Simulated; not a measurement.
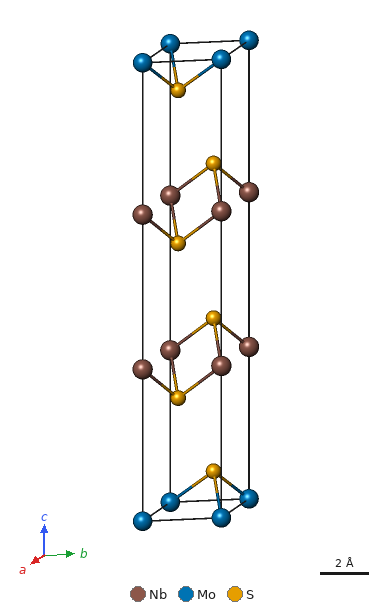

A ball-and-stick rendering, viewed slightly off an axis. The conventional unit cell is outlined; an atom on or near a face, edge or corner is repeated at each equivalent position. Cell: a = 3.33 Å, b = 3.33 Å, c = 19.77 Å, α = 90.00°, β = 90.00°, γ = 120.00°.

Starting structure: a structure type filled with these elements by a generator (whether the compound takes this form wasn't checked). Earlier steps of the study may have refined or changed the cell and positions. It was the input of a calculation with the program.

> Explain the picture.

The solid is Nb2MoS6. Space group: P-3m1 (No. 164). Lattice: primitive hexagonal. With Z = 1, the cell contains 2 Nb, 1 Mo, 6 S. Each Nb atom is coordinated by six S in a distorted octahedral arrangement at about 2.5 Å. Mo is linked to six S in an octahedral arrangement at about 2.4 Å. S takes three kinds of site: 2d with three Mo in a trigonal pyramidal arrangement at about 2.4 Å; 2d with three Nb in a trigonal pyramidal arrangement at about 2.5 Å; 2d with three Nb in a trigonal pyramidal arrangement at about 2.5 Å. Not all metal-metal contacts are counted. The bonds build NbS2 and MoS2 layers parallel to (001).

Theory: DFT PBE, scalar-relativistic, plane waves, PAW. Numerical settings: wavefunction cutoff 420 eV, Brillouin-zone sampling on a 12×12×2 mesh, Gaussian smearing of 0.1 eV, no spin polarisation.

> What is the electronic character?

A metal: bands cross the Fermi level.

> How charged are the atoms, by the Bader scheme?

Nb +1.69 e; Mo +1.36 e; S -0.85 to -0.68 e.

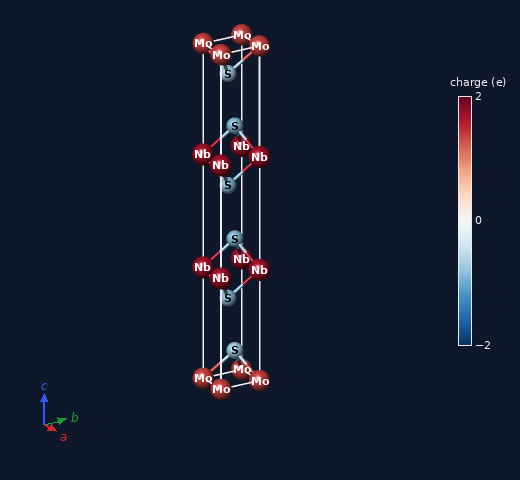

The atoms coloured by those charges. The run's cell of 9 atoms is drawn.

> Is this an equilibrium geometry for the method given?

Yes. All forces vanish to within 0.01 eV/Å. The pressure is 0.0 GPa, close to zero.

Cost: the PBE single point behind this (9 atoms in its input) needed 3.9 min on one thread of AMD EPYC 7R43 (Zen 3), with a peak memory of 1 GiB. Launch command: `dft run input.yaml --threads 1 --pin off --max-ram 2560MiB --backend cpu --events-out ev --progress --plain --runs-dir out`. The host was shared, and the program was a development build.
